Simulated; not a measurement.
## BH2Cl2F: molecular dynamics (part 1 of 3)

- system: BH2Cl2F
- method: RKS B3LYP-D4/def2-SVP

It belongs to a series of runs on one base structure; here: dynamics from the highest image of the converged band. Figures and captions count atoms from 1; the log counts them from 0 in places.

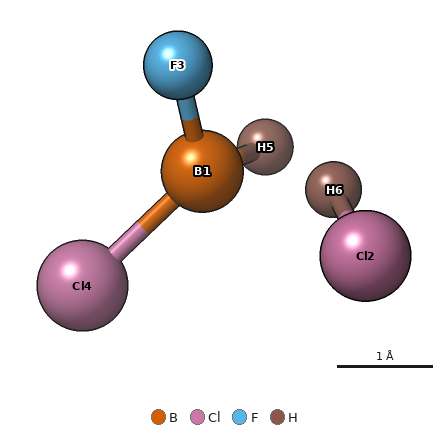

The starting structure (ball-and-stick view, seen on its broad side; atoms are numbered from 1 in the order of the input). Bond lengths as drawn: B–Cl 1.77 Å, B–F 1.33 Å, B–H 1.32 Å and Cl–H 1.57 Å.

### Input
```yaml
crystal:
  periodic: [false, false, false]
  atoms:
    - { symbol: B, position_ang: [-0.07513, -0.311388, 0.02726] }
    - { symbol: Cl, position_ang: [-0.054357, 0.17482, 2.091968] }
    - { symbol: F, position_ang: [1.110333, 0.009029, -0.473179] }
    - { symbol: Cl, position_ang: [-1.574478, 0.226948, -0.741919] }
    - { symbol: H, position_ang: [-0.141587, -1.601865, 0.303432] }
    - { symbol: H, position_ang: [-0.093182, -1.146343, 1.248738] }
basis:
  gaussian: { orbitals: def2-SVP }
hamiltonian:
  xc: b3lyp
  dispersion: d4
md:
  timestep: 0.5
  n_steps: 200
  ensemble: nve
  temperature: 100.0
  initial_velocities: maxwell_boltzmann
  seed: 6929
```

Command:
```bash
dft run input.yaml --threads 1 --pin off --max-ram 2048MiB --backend cpu --events-out ev --progress --plain --runs-dir out
```

### What the program printed
```
Engine: dft, aarch64-unknown-linux-gnu
Functional definition: B3LYP
  parameter a0 = 0.2
  parameter ax = 0.72
  parameter ac = 0.81
  exchange = (1 - a0 - ax)*slater_x + ax*b88_x + a0*exact_x
  correlation = (1 - ac)*vwn_rpa_c + ac*lyp_c
759 factors; integrals over basis functions are off by at most 3.6e-4 eV
mean field evaluation 1: about -28461.8535 eV, gradient 2.6e1 eV
mean field evaluation 2: about -28460.4921 eV, gradient 4.1e1 eV
mean field evaluation 4: about -28462.9412 eV, gradient 5.0e-1 eV
mean field evaluation 8: about -28462.9762 eV, gradient 8.7e-2 eV
mean field evaluation 16: about -28462.9763 eV, gradient 3.6e-5 eV
mean field -28462.97625188 eV, -1045.9950843583 hartree, gradient 3.6e-5 eV, S^2 0.000000; 0 other end points of the search recorded, 0 dependent functions left out
the calculation of the forces begins
reference -28462.97644346 eV, -1045.9950913989 hartree; 25, 25 occupied and 49, 49 virtual orbitals, 759 factors
md step     0: t =     0.00 fs  T =   100.0 K  F+E_penalty+E_count = -28463.18544273 eV  E_kin = 0.051704 eV  conserved = -28463.13373873 eV  (26 SCF iters)
these checks for a lower state are left out or cut short: starts, cluster_reference, orbital_swaps, neighbouring_geometries, increment
759 factors; integrals over basis functions are off by at most 3.6e-4 eV
mean field -28462.97598592 eV, -1045.9950745845 hartree, gradient 2.2e-5 eV, S^2 0.000000; 0 other end points of the search recorded, 0 dependent functions left out
the calculation of the forces begins
reference -28462.97617750 eV, -1045.9950816251 hartree; 25, 25 occupied and 49, 49 virtual orbitals, 759 factors
md step     1: t =     0.50 fs  T =    99.4 K  F+E_penalty+E_count = -28463.18514982 eV  E_kin = 0.051412 eV  conserved = -28463.13373800 eV  (23 SCF iters)
[... from here on the SCF iterations and repeated set-up lines of each step are left out, up to the last step ...]
md step     2: t =     1.00 fs  T =    97.8 K  F+E_penalty+E_count = -28463.18428653 eV  E_kin = 0.050552 eV  conserved = -28463.13373443 eV  (24 SCF iters)
md step     3: t =     1.50 fs  T =    95.1 K  F+E_penalty+E_count = -28463.18291280 eV  E_kin = 0.049185 eV  conserved = -28463.13372827 eV  (23 SCF iters)
md step     4: t =     2.00 fs  T =    91.7 K  F+E_penalty+E_count = -28463.18112967 eV  E_kin = 0.047410 eV  conserved = -28463.13372001 eV  (24 SCF iters)
md step     5: t =     2.50 fs  T =    87.7 K  F+E_penalty+E_count = -28463.17907152 eV  E_kin = 0.045361 eV  conserved = -28463.13371029 eV  (24 SCF iters)
md step     6: t =     3.00 fs  T =    83.5 K  F+E_penalty+E_count = -28463.17689592 eV  E_kin = 0.043196 eV  conserved = -28463.13369984 eV  (24 SCF iters)
md step     7: t =     3.50 fs  T =    79.5 K  F+E_penalty+E_count = -28463.17477195 eV  E_kin = 0.041083 eV  conserved = -28463.13368944 eV  (24 SCF iters)
md step     8: t =     4.00 fs  T =    75.8 K  F+E_penalty+E_count = -28463.17286830 eV  E_kin = 0.039188 eV  conserved = -28463.13367988 eV  (23 SCF iters)
md step     9: t =     4.50 fs  T =    72.9 K  F+E_penalty+E_count = -28463.17134172 eV  E_kin = 0.037670 eV  conserved = -28463.13367147 eV  (23 SCF iters)
md step    10: t =     5.00 fs  T =    70.9 K  F+E_penalty+E_count = -28463.17032873 eV  E_kin = 0.036664 eV  conserved = -28463.13366474 eV  (24 SCF iters)
md step    11: t =     5.50 fs  T =    70.2 K  F+E_penalty+E_count = -28463.16993911 eV  E_kin = 0.036279 eV  conserved = -28463.13365984 eV  (23 SCF iters)
md step    12: t =     6.00 fs  T =    70.8 K  F+E_penalty+E_count = -28463.17025355 eV  E_kin = 0.036597 eV  conserved = -28463.13365667 eV  (24 SCF iters)
md step    13: t =     6.50 fs  T =    72.9 K  F+E_penalty+E_count = -28463.17132500 eV  E_kin = 0.037670 eV  conserved = -28463.13365496 eV  (23 SCF iters)
md step    14: t =     7.00 fs  T =    76.5 K  F+E_penalty+E_count = -28463.17318338 eV  E_kin = 0.039529 eV  conserved = -28463.13365427 eV  (24 SCF iters)
md step    15: t =     7.50 fs  T =    81.6 K  F+E_penalty+E_count = -28463.17584271 eV  E_kin = 0.042189 eV  conserved = -28463.13365398 eV  (23 SCF iters)
md step    16: t =     8.00 fs  T =    88.3 K  F+E_penalty+E_count = -28463.17931015 eV  E_kin = 0.045657 eV  conserved = -28463.13365357 eV  (24 SCF iters)
md step    17: t =     8.50 fs  T =    96.6 K  F+E_penalty+E_count = -28463.18359471 eV  E_kin = 0.049942 eV  conserved = -28463.13365258 eV  (24 SCF iters)
md step    18: t =     9.00 fs  T =   106.5 K  F+E_penalty+E_count = -28463.18871467 eV  E_kin = 0.055064 eV  conserved = -28463.13365074 eV  (24 SCF iters)
md step    19: t =     9.50 fs  T =   118.1 K  F+E_penalty+E_count = -28463.19470236 eV  E_kin = 0.061054 eV  conserved = -28463.13364822 eV  (24 SCF iters)
md step    20: t =    10.00 fs  T =   131.4 K  F+E_penalty+E_count = -28463.20160418 eV  E_kin = 0.067959 eV  conserved = -28463.13364478 eV  (31 SCF iters)
md step    21: t =    10.50 fs  T =   146.7 K  F+E_penalty+E_count = -28463.20947867 eV  E_kin = 0.075837 eV  conserved = -28463.13364132 eV  (26 SCF iters)
md step    22: t =    11.00 fs  T =   163.9 K  F+E_penalty+E_count = -28463.21838793 eV  E_kin = 0.084749 eV  conserved = -28463.13363847 eV  (32 SCF iters, 3 dispersion substeps)
md step    23: t =    11.50 fs  T =   183.3 K  F+E_penalty+E_count = -28463.22838798 eV  E_kin = 0.094751 eV  conserved = -28463.13363703 eV  (31 SCF iters, 3 dispersion substeps)
md step    24: t =    12.00 fs  T =   204.8 K  F+E_penalty+E_count = -28463.23951708 eV  E_kin = 0.105879 eV  conserved = -28463.13363776 eV  (31 SCF iters, 3 dispersion substeps)
md step    25: t =    12.50 fs  T =   228.5 K  F+E_penalty+E_count = -28463.25178514 eV  E_kin = 0.118144 eV  conserved = -28463.13364104 eV  (30 SCF iters, 3 dispersion substeps)
md step    26: t =    13.00 fs  T =   254.4 K  F+E_penalty+E_count = -28463.26516749 eV  E_kin = 0.131520 eV  conserved = -28463.13364730 eV  (30 SCF iters, 3 dispersion substeps)
md step    27: t =    13.50 fs  T =   282.3 K  F+E_penalty+E_count = -28463.27960363 eV  E_kin = 0.145948 eV  conserved = -28463.13365589 eV  (30 SCF iters, 3 dispersion substeps)
md step    28: t =    14.00 fs  T =   312.0 K  F+E_penalty+E_count = -28463.29500682 eV  E_kin = 0.161341 eV  conserved = -28463.13366570 eV  (31 SCF iters, 3 dispersion substeps)
md step    29: t =    14.50 fs  T =   343.5 K  F+E_penalty+E_count = -28463.31128306 eV  E_kin = 0.177609 eV  conserved = -28463.13367449 eV  (30 SCF iters, 3 dispersion substeps)
md step    30: t =    15.00 fs  T =   376.5 K  F+E_penalty+E_count = -28463.32836195 eV  E_kin = 0.194682 eV  conserved = -28463.13367983 eV  (31 SCF iters, 3 dispersion substeps)
md step    31: t =    15.50 fs  T =   411.1 K  F+E_penalty+E_count = -28463.34623302 eV  E_kin = 0.212554 eV  conserved = -28463.13367939 eV  (30 SCF iters, 3 dispersion substeps)
md step    32: t =    16.00 fs  T =   447.4 K  F+E_penalty+E_count = -28463.36497909 eV  E_kin = 0.231308 eV  conserved = -28463.13367141 eV  (30 SCF iters, 3 dispersion substeps)
md step    33: t =    16.50 fs  T =   485.7 K  F+E_penalty+E_count = -28463.38479393 eV  E_kin = 0.251137 eV  conserved = -28463.13365654 eV  (30 SCF iters, 3 dispersion substeps)
md step    34: t =    17.00 fs  T =   526.7 K  F+E_penalty+E_count = -28463.40596637 eV  E_kin = 0.272328 eV  conserved = -28463.13363876 eV  (30 SCF iters, 3 dispersion substeps)
md step    35: t =    17.50 fs  T =   570.9 K  F+E_penalty+E_count = -28463.42881965 eV  E_kin = 0.295196 eV  conserved = -28463.13362405 eV  (30 SCF iters, 3 dispersion substeps)
md step    36: t =    18.00 fs  T =   618.9 K  F+E_penalty+E_count = -28463.45361385 eV  E_kin = 0.319994 eV  conserved = -28463.13362018 eV  (30 SCF iters, 3 dispersion substeps)
md step    37: t =    18.50 fs  T =   670.7 K  F+E_penalty+E_count = -28463.48043110 eV  E_kin = 0.346798 eV  conserved = -28463.13363337 eV  (30 SCF iters, 3 dispersion substeps)
md step    38: t =    19.00 fs  T =   726.1 K  F+E_penalty+E_count = -28463.50908710 eV  E_kin = 0.375422 eV  conserved = -28463.13366548 eV  (30 SCF iters, 3 dispersion substeps)
md step    39: t =    19.50 fs  T =   784.1 K  F+E_penalty+E_count = -28463.53910936 eV  E_kin = 0.405397 eV  conserved = -28463.13371258 eV  (25 SCF iters, 3 dispersion substeps)
md step    40: t =    20.00 fs  T =   843.3 K  F+E_penalty+E_count = -28463.56980261 eV  E_kin = 0.436036 eV  conserved = -28463.13376617 eV  (30 SCF iters, 3 dispersion substeps)
md step    41: t =    20.50 fs  T =   902.4 K  F+E_penalty+E_count = -28463.60038596 eV  E_kin = 0.466571 eV  conserved = -28463.13381530 eV  (30 SCF iters, 3 dispersion substeps)
md step    42: t =    21.00 fs  T =   959.9 K  F+E_penalty+E_count = -28463.63016020 eV  E_kin = 0.496309 eV  conserved = -28463.13385102 eV  (30 SCF iters, 3 dispersion substeps)
md step    43: t =    21.50 fs  T =  1015.0 K  F+E_penalty+E_count = -28463.65864655 eV  E_kin = 0.524778 eV  conserved = -28463.13386843 eV  (31 SCF iters, 3 dispersion substeps)
md step    44: t =    22.00 fs  T =  1067.2 K  F+E_penalty+E_count = -28463.68565782 eV  E_kin = 0.551790 eV  conserved = -28463.13386821 eV  (30 SCF iters, 3 dispersion substeps)
md step    45: t =    22.50 fs  T =  1116.8 K  F+E_penalty+E_count = -28463.71128509 eV  E_kin = 0.577430 eV  conserved = -28463.13385539 eV  (31 SCF iters, 3 dispersion substeps)
md step    46: t =    23.00 fs  T =  1164.3 K  F+E_penalty+E_count = -28463.73581485 eV  E_kin = 0.601977 eV  conserved = -28463.13383735 eV  (30 SCF iters, 3 dispersion substeps)
md step    47: t =    23.50 fs  T =  1210.3 K  F+E_penalty+E_count = -28463.75960636 eV  E_kin = 0.625784 eV  conserved = -28463.13382227 eV  (30 SCF iters, 3 dispersion substeps)
md step    48: t =    24.00 fs  T =  1255.5 K  F+E_penalty+E_count = -28463.78296189 eV  E_kin = 0.649146 eV  conserved = -28463.13381626 eV  (30 SCF iters, 3 dispersion substeps)
md step    49: t =    24.50 fs  T =  1300.1 K  F+E_penalty+E_count = -28463.80602373 eV  E_kin = 0.672201 eV  conserved = -28463.13382261 eV  (30 SCF iters, 3 dispersion substeps)
md step    50: t =    25.00 fs  T =  1344.0 K  F+E_penalty+E_count = -28463.82871781 eV  E_kin = 0.694877 eV  conserved = -28463.13384099 eV  (30 SCF iters, 3 dispersion substeps)
md step    51: t =    25.50 fs  T =  1386.5 K  F+E_penalty+E_count = -28463.85075373 eV  E_kin = 0.716886 eV  conserved = -28463.13386816 eV  (30 SCF iters, 3 dispersion substeps)
md step    52: t =    26.00 fs  T =  1426.9 K  F+E_penalty+E_count = -28463.87167467 eV  E_kin = 0.737776 eV  conserved = -28463.13389857 eV  (30 SCF iters, 3 dispersion substeps)
md step    53: t =    26.50 fs  T =  1464.1 K  F+E_penalty+E_count = -28463.89094740 eV  E_kin = 0.757023 eV  conserved = -28463.13392485 eV  (30 SCF iters, 3 dispersion substeps)
md step    54: t =    27.00 fs  T =  1497.3 K  F+E_penalty+E_count = -28463.90808119 eV  E_kin = 0.774142 eV  conserved = -28463.13393904 eV  (31 SCF iters, 3 dispersion substeps)
md step    55: t =    27.50 fs  T =  1525.6 K  F+E_penalty+E_count = -28463.92275262 eV  E_kin = 0.788817 eV  conserved = -28463.13393573 eV  (30 SCF iters, 3 dispersion substeps)
md step    56: t =    28.00 fs  T =  1549.2 K  F+E_penalty+E_count = -28463.93489315 eV  E_kin = 0.800978 eV  conserved = -28463.13391486 eV  (25 SCF iters, 3 dispersion substeps)
md step    57: t =    28.50 fs  T =  1568.2 K  F+E_penalty+E_count = -28463.94470350 eV  E_kin = 0.810822 eV  conserved = -28463.13388122 eV  (30 SCF iters, 3 dispersion substeps)
md step    58: t =    29.00 fs  T =  1583.5 K  F+E_penalty+E_count = -28463.95259234 eV  E_kin = 0.818750 eV  conserved = -28463.13384265 eV  (30 SCF iters, 3 dispersion substeps)
md step    59: t =    29.50 fs  T =  1596.1 K  F+E_penalty+E_count = -28463.95905956 eV  E_kin = 0.825250 eV  conserved = -28463.13380985 eV  (30 SCF iters, 3 dispersion substeps)
md step    60: t =    30.00 fs  T =  1606.8 K  F+E_penalty+E_count = -28463.96454798 eV  E_kin = 0.830756 eV  conserved = -28463.13379177 eV  (30 SCF iters, 3 dispersion substeps)
md step    61: t =    30.50 fs  T =  1616.0 K  F+E_penalty+E_count = -28463.96931491 eV  E_kin = 0.835522 eV  conserved = -28463.13379249 eV  (30 SCF iters, 3 dispersion substeps)
md step    62: t =    31.00 fs  T =  1623.8 K  F+E_penalty+E_count = -28463.97337781 eV  E_kin = 0.839570 eV  conserved = -28463.13380828 eV  (30 SCF iters, 3 dispersion substeps)
md step    63: t =    31.50 fs  T =  1629.9 K  F+E_penalty+E_count = -28463.97656792 eV  E_kin = 0.842738 eV  conserved = -28463.13382957 eV  (30 SCF iters, 3 dispersion substeps)
md step    64: t =    32.00 fs  T =  1634.0 K  F+E_penalty+E_count = -28463.97866437 eV  E_kin = 0.844818 eV  conserved = -28463.13384611 eV  (30 SCF iters, 3 dispersion substeps)
md step    65: t =    32.50 fs  T =  1635.6 K  F+E_penalty+E_count = -28463.97954226 eV  E_kin = 0.845692 eV  conserved = -28463.13385039 eV  (30 SCF iters, 3 dispersion substeps)
md step    66: t =    33.00 fs  T =  1635.2 K  F+E_penalty+E_count = -28463.97928027 eV  E_kin = 0.845441 eV  conserved = -28463.13383897 eV  (30 SCF iters, 3 dispersion substeps)
md step    67: t =    33.50 fs  T =  1633.1 K  F+E_penalty+E_count = -28463.97820239 eV  E_kin = 0.844389 eV  conserved = -28463.13381328 eV  (30 SCF iters, 3 dispersion substeps)
md step    68: t =    34.00 fs  T =  1630.6 K  F+E_penalty+E_count = -28463.97684546 eV  E_kin = 0.843067 eV  conserved = -28463.13377882 eV  (30 SCF iters, 3 dispersion substeps)
md step    69: t =    34.50 fs  T =  1628.7 K  F+E_penalty+E_count = -28463.97586364 eV  E_kin = 0.842120 eV  conserved = -28463.13374349 eV  (30 SCF iters, 3 dispersion substeps)
md step    70: t =    35.00 fs  T =  1628.9 K  F+E_penalty+E_count = -28463.97589868 eV  E_kin = 0.842183 eV  conserved = -28463.13371554 eV  (30 SCF iters, 3 dispersion substeps)
md step    71: t =    35.50 fs  T =  1631.9 K  F+E_penalty+E_count = -28463.97745089 eV  E_kin = 0.843751 eV  conserved = -28463.13370029 eV  (30 SCF iters, 3 dispersion substeps)
md step    72: t =    36.00 fs  T =  1638.3 K  F+E_penalty+E_count = -28463.98078339 eV  E_kin = 0.847082 eV  conserved = -28463.13370126 eV  (30 SCF iters, 3 dispersion substeps)
md step    73: t =    36.50 fs  T =  1648.1 K  F+E_penalty+E_count = -28463.98586687 eV  E_kin = 0.852149 eV  conserved = -28463.13371808 eV  (25 SCF iters, 3 dispersion substeps)
md step    74: t =    37.00 fs  T =  1660.7 K  F+E_penalty+E_count = -28463.99238118 eV  E_kin = 0.858633 eV  conserved = -28463.13374835 eV  (29 SCF iters, 3 dispersion substeps)
md step    75: t =    37.50 fs  T =  1674.9 K  F+E_penalty+E_count = -28463.99976764 eV  E_kin = 0.865982 eV  conserved = -28463.13378530 eV  (29 SCF iters, 3 dispersion substeps)
md step    76: t =    38.00 fs  T =  1689.5 K  F+E_penalty+E_count = -28464.00733463 eV  E_kin = 0.873514 eV  conserved = -28463.13382058 eV  (29 SCF iters, 3 dispersion substeps)
md step    77: t =    38.50 fs  T =  1703.1 K  F+E_penalty+E_count = -28464.01439248 eV  E_kin = 0.880547 eV  conserved = -28463.13384589 eV  (29 SCF iters, 3 dispersion substeps)
md step    78: t =    39.00 fs  T =  1714.6 K  F+E_penalty+E_count = -28464.02039278 eV  E_kin = 0.886538 eV  conserved = -28463.13385462 eV  (29 SCF iters, 3 dispersion substeps)
md step    79: t =    39.50 fs  T =  1723.6 K  F+E_penalty+E_count = -28464.02504004 eV  E_kin = 0.891196 eV  conserved = -28463.13384409 eV  (29 SCF iters, 3 dispersion substeps)
md step    80: t =    40.00 fs  T =  1730.1 K  F+E_penalty+E_count = -28464.02834124 eV  E_kin = 0.894524 eV  conserved = -28463.13381712 eV  (29 SCF iters, 3 dispersion substeps)
md step    81: t =    40.50 fs  T =  1734.5 K  F+E_penalty+E_count = -28464.03057130 eV  E_kin = 0.896789 eV  conserved = -28463.13378210 eV  (29 SCF iters, 3 dispersion substeps)
md step    82: t =    41.00 fs  T =  1737.6 K  F+E_penalty+E_count = -28464.03215776 eV  E_kin = 0.898408 eV  conserved = -28463.13375010 eV  (29 SCF iters, 3 dispersion substeps)
md step    83: t =    41.50 fs  T =  1740.3 K  F+E_penalty+E_count = -28464.03352187 eV  E_kin = 0.899791 eV  conserved = -28463.13373105 eV  (29 SCF iters, 3 dispersion substeps)
md step    84: t =    42.00 fs  T =  1743.0 K  F+E_penalty+E_count = -28464.03493289 eV  E_kin = 0.901203 eV  conserved = -28463.13373006 eV  (28 SCF iters, 3 dispersion substeps)
md step    85: t =    42.50 fs  T =  1745.9 K  F+E_penalty+E_count = -28464.03643102 eV  E_kin = 0.902686 eV  conserved = -28463.13374549 eV  (29 SCF iters, 3 dispersion substeps)
md step    86: t =    43.00 fs  T =  1748.6 K  F+E_penalty+E_count = -28464.03784737 eV  E_kin = 0.904077 eV  conserved = -28463.13377022 eV  (29 SCF iters, 3 dispersion substeps)
md step    87: t =    43.50 fs  T =  1750.6 K  F+E_penalty+E_count = -28464.03890693 eV  E_kin = 0.905113 eV  conserved = -28463.13379418 eV  (29 SCF iters, 3 dispersion substeps)
md step    88: t =    44.00 fs  T =  1751.4 K  F+E_penalty+E_count = -28464.03937023 eV  E_kin = 0.905562 eV  conserved = -28463.13380867 eV  (29 SCF iters, 3 dispersion substeps)
md step    89: t =    44.50 fs  T =  1751.0 K  F+E_penalty+E_count = -28464.03915476 eV  E_kin = 0.905346 eV  conserved = -28463.13380920 eV  (29 SCF iters, 3 dispersion substeps)
md step    90: t =    45.00 fs  T =  1749.6 K  F+E_penalty+E_count = -28464.03839420 eV  E_kin = 0.904598 eV  conserved = -28463.13379604 eV  (29 SCF iters, 3 dispersion substeps)
md step    91: t =    45.50 fs  T =  1747.7 K  F+E_penalty+E_count = -28464.03742355 eV  E_kin = 0.903650 eV  conserved = -28463.13377373 eV  (25 SCF iters, 3 dispersion substeps)
md step    92: t =    46.00 fs  T =  1746.4 K  F+E_penalty+E_count = -28464.03670252 eV  E_kin = 0.902953 eV  conserved = -28463.13374909 eV  (29 SCF iters, 3 dispersion substeps)
md step    93: t =    46.50 fs  T =  1746.4 K  F+E_penalty+E_count = -28464.03670479 eV  E_kin = 0.902976 eV  conserved = -28463.13372900 eV  (29 SCF iters, 3 dispersion substeps)
md step    94: t =    47.00 fs  T =  1748.6 K  F+E_penalty+E_count = -28464.03780313 eV  E_kin = 0.904084 eV  conserved = -28463.13371934 eV  (29 SCF iters, 3 dispersion substeps)
md step    95: t =    47.50 fs  T =  1753.2 K  F+E_penalty+E_count = -28464.04017306 eV  E_kin = 0.906449 eV  conserved = -28463.13372406 eV  (29 SCF iters, 3 dispersion substeps)
md step    96: t =    48.00 fs  T =  1760.0 K  F+E_penalty+E_count = -28464.04373212 eV  E_kin = 0.909988 eV  conserved = -28463.13374389 eV  (29 SCF iters, 3 dispersion substeps)
md step    97: t =    48.50 fs  T =  1768.4 K  F+E_penalty+E_count = -28464.04812747 eV  E_kin = 0.914351 eV  conserved = -28463.13377681 eV  (29 SCF iters, 3 dispersion substeps)
md step    98: t =    49.00 fs  T =  1777.3 K  F+E_penalty+E_count = -28464.05277368 eV  E_kin = 0.918956 eV  conserved = -28463.13381740 eV  (29 SCF iters, 3 dispersion substeps)
md step    99: t =    49.50 fs  T =  1785.3 K  F+E_penalty+E_count = -28464.05694083 eV  E_kin = 0.923083 eV  conserved = -28463.13385798 eV  (29 SCF iters, 3 dispersion substeps)
md step   100: t =    50.00 fs  T =  1790.9 K  F+E_penalty+E_count = -28464.05988006 eV  E_kin = 0.925990 eV  conserved = -28463.13389002 eV  (29 SCF iters, 3 dispersion substeps)
md step   101: t =    50.50 fs  T =  1793.0 K  F+E_penalty+E_count = -28464.06096392 eV  E_kin = 0.927058 eV  conserved = -28463.13390594 eV  (29 SCF iters, 3 dispersion substeps)
md step   102: t =    51.00 fs  T =  1790.8 K  F+E_penalty+E_count = -28464.05981034 eV  E_kin = 0.925909 eV  conserved = -28463.13390180 eV  (29 SCF iters, 3 dispersion substeps)
md step   103: t =    51.50 fs  T =  1784.1 K  F+E_penalty+E_count = -28464.05635253 eV  E_kin = 0.922474 eV  conserved = -28463.13387878 eV  (29 SCF iters, 3 dispersion substeps)
md step   104: t =    52.00 fs  T =  1773.5 K  F+E_penalty+E_count = -28464.05082816 eV  E_kin = 0.916984 eV  conserved = -28463.13384382 eV  (29 SCF iters, 3 dispersion substeps)
```

The B3LYP-D4/def2-SVP dynamics run behind this (6 atoms in its input) took 6.2 min (wall time) on one thread of Arm Neoverse V2, with a peak memory of 0.14 GiB. The host was shared, and the program was a development build.
